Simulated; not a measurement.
# Run report: H₂O, geometry relaxation

The run: geometry relaxation of H₂O, SMILES O. Method and program: RKS PBE-D4/def2-SVPD.

The geometry comes from this level: GFN2-xTB. Figures and captions count atoms from 1; the log counts them from 0 in places.

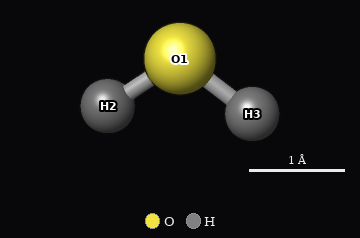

Figure 1. The input geometry (ball-and-stick view, seen at a tilt; atoms are numbered from 1 in the order of the input). Bond lengths as drawn: H–O 0.96 Å.

## Summary

- outcome: converged
- total energy: −2076.1237 eV
- mean-field energy: −2076.1183 eV
- SCF solution under orbital rotations: stable
- largest force (length of the vector) at the end: 0.003 eV/Å
- hardware: 2 threads of Oxide Virtual Turin-like (Zen 5), 32 GiB of memory available, shared host
- wall time: 1.5 s (CPU time 2.4 s)
- peak memory: 0.092 GiB

## The input
```yaml
crystal:
  periodic: [false, false, false]
  atoms:
    - { symbol: O, position_ang: [0.00178, 0.06365, -0.00051] }
    - { symbol: H, position_ang: [-0.78593, -0.48379, -0.00113] }
    - { symbol: H, position_ang: [0.75791, -0.52653, 0.0092] }
basis:
  gaussian: { orbitals: def2-SVPD }
hamiltonian:
  xc: pbe
  dispersion: d4
relax:
  f_tol: 0.03
  max_steps: 200
```

Run as:
```bash
dft run input.yaml --threads 2 --pin off --max-ram 5120MiB --backend cpu --events-out ev --progress --plain --runs-dir out
```

## Output
```
The last accepted step is kept in [file] (removed where the run ends without a failure and the disk answers)
Engine: dft, x86_64-unknown-linux-gnu
Functional definition: PBE
  parameter kappa = 0.804
  parameter beta = 0.06672455060314922
  exchange = pbe_x(kappa = kappa, mu = beta*pi^2/3)
  correlation = pbe_c(beta = beta)
313 factors; their error is unknown
mean field evaluation 1: about -2070.7111 eV, gradient 5.6e1 eV
mean field evaluation 2: about -2044.3577 eV, gradient 1.2e2 eV
mean field evaluation 4: about -2076.1189 eV, gradient 6.5e-1 eV
mean field evaluation 8: about -2076.1072 eV, gradient 1.3e-1 eV
mean field -2076.10718552 eV, -76.2955318318 hartree, gradient 1.7e-5 eV, S^2 0.000000; 0 other end points of the search recorded, 0 dependent functions left out
the calculation of the forces begins
reference -2076.10721604 eV, -76.2955329533 hartree; 5, 5 occupied and 34, 34 virtual orbitals, 313 factors
relax step   1: F+E_penalty+E_count = -2076.11248567 eV  Δ(F+E_penalty+E_count) = +0.000e0 eV  max|allowed force component| = 9.516e-1 eV/Å  Δτ_max = 0.0000 Å  (23 SCF iters, accepted)
these checks for a lower state are left out or cut short: starts, cluster_reference, orbital_swaps, neighbouring_geometries, increment
313 factors; their error is unknown
mean field evaluation 16: about -2076.1265 eV, gradient 8.5e-1 eV
mean field -2076.11563212 eV, -76.2958422387 hartree, gradient 4.1e-6 eV, S^2 0.000000; 0 other end points of the search recorded, 0 dependent functions left out
the calculation of the forces begins
reference -2076.11566260 eV, -76.2958433588 hartree; 5, 5 occupied and 34, 34 virtual orbitals, 313 factors
relax step   2: F+E_penalty+E_count = -2076.12097110 eV  Δ(F+E_penalty+E_count) = -8.485e-3 eV  max|allowed force component| = 3.899e-1 eV/Å  Δτ_max = 0.0074 Å  (25 SCF iters, accepted)
these checks for a lower state are left out or cut short: starts, cluster_reference, orbital_swaps, neighbouring_geometries, increment
313 factors; their error is unknown
mean field -2076.11810620 eV, -76.2959331595 hartree, gradient 4.2e-6 eV, S^2 0.000000; 0 other end points of the search recorded, 0 dependent functions left out
the calculation of the forces begins
reference -2076.11813664 eV, -76.2959342780 hartree; 5, 5 occupied and 34, 34 virtual orbitals, 313 factors
relax step   3: F+E_penalty+E_count = -2076.12347266 eV  Δ(F+E_penalty+E_count) = -2.502e-3 eV  max|allowed force component| = 5.267e-2 eV/Å  Δτ_max = 0.0082 Å  (25 SCF iters, accepted)
these checks for a lower state are left out or cut short: starts, cluster_reference, orbital_swaps, neighbouring_geometries, increment
313 factors; their error is unknown
mean field evaluation 32: about -2076.1306 eV, gradient 3.1e-1 eV
mean field -2076.11828894 eV, -76.2959398749 hartree, gradient 4.3e-6 eV, S^2 0.000000; 0 other end points of the search recorded, 0 dependent functions left out
the calculation of the forces begins
reference -2076.11831936 eV, -76.2959409930 hartree; 5, 5 occupied and 34, 34 virtual orbitals, 313 factors
relax step   4: F+E_penalty+E_count = -2076.12365766 eV  Δ(F+E_penalty+E_count) = -1.850e-4 eV  max|allowed force component| = 3.097e-3 eV/Å  Δτ_max = 0.0035 Å  (26 SCF iters, accepted)
```

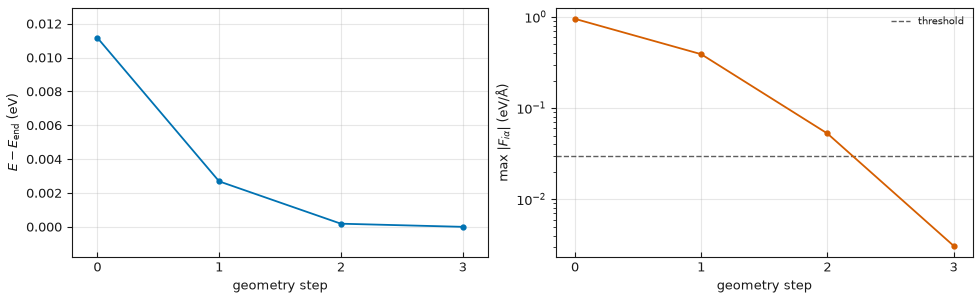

Figure 2. Progress of the relaxation, step by step (the first geometry is step 0 here and step 1 in the log).

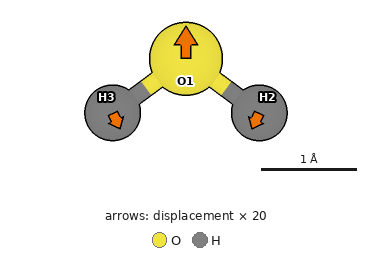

Figure 3. The starting structure with the displacements as orange arrows, magnified 20 times (ball-and-stick view, seen at an oblique angle). The two geometries are laid on each other by the best rigid fit. The energy falls by 0.011 eV in 3 geometry steps. The largest force component goes from 0.95 to 0.0031 eV/Å. The atom that moves furthest after the best rigid fit is O1 (0.018 Å). By element the largest moves are O 0.018 Å, H 0.010 Å. Among the contacts that change: O1–H2 0.959 → 0.972 Å. Among the angles that change: H2–O1–H3 107.2° → 104.4°. (Atoms are counted from 1 in the order of the input.)

```
313 factors; their error is unknown
mean field -2076.11828894 eV, -76.2959398749 hartree, gradient 9.1e-6 eV, S^2 0.000000; 1 other end points of the search recorded, 0 dependent functions left out
the calculation of the forces begins
reference -2076.11831936 eV, -76.2959409930 hartree; 5, 5 occupied and 34, 34 virtual orbitals, 313 factors
Total energy: -2076.12368808 eV, -76.2961382897 hartree
Atom 0 at     0.002268     0.081506    -0.000653 Å, force    -0.000092    -0.003098     0.000025 eV/Å
Atom 1 at    -0.782050    -0.492830    -0.001031 Å, force    -0.002751     0.001629    -0.000031 eV/Å
Atom 2 at     0.753542    -0.535347     0.009244 Å, force     0.002843     0.001469     0.000006 eV/Å
Dipole moment:    -0.010622    -0.382890     0.003059 e Å
```

## Trajectory as extended XYZ (Å, eV, eV/Å), 4 frames, from step=1 to step=4
```
3
Properties=species:S:1:pos:R:3:forces:R:3 step=1 energy=-2076.11249
O     0.0018    0.0636   -0.0005    0.0255   0.9516  -0.0076
H    -0.7859   -0.4838   -0.0011   -0.3913  -0.4650   0.0013
H     0.7579   -0.5265    0.0092    0.3658  -0.4866   0.0063
3
Properties=species:S:1:pos:R:3:forces:R:3 step=2 energy=-2076.12097
O     0.0020    0.0710   -0.0006    0.0106   0.3899  -0.0031
H    -0.7886   -0.4874   -0.0011   -0.0602  -0.1934   0.0012
H     0.7604   -0.5303    0.0092    0.0496  -0.1965   0.0019
3
Properties=species:S:1:pos:R:3:forces:R:3 step=3 energy=-2076.12347
O     0.0022    0.0792   -0.0006    0.0005   0.0163  -0.0001
H    -0.7853   -0.4916   -0.0011    0.0522  -0.0096   0.0004
H     0.7568   -0.5343    0.0093   -0.0527  -0.0067  -0.0003
3
Properties=species:S:1:pos:R:3:forces:R:3 step=4 energy=-2076.12366
O     0.0023    0.0815   -0.0007   -0.0001  -0.0031   0.0000
H    -0.7821   -0.4928   -0.0010   -0.0028   0.0016   0.0000
H     0.7535   -0.5353    0.0092    0.0028   0.0015   0.0000
```
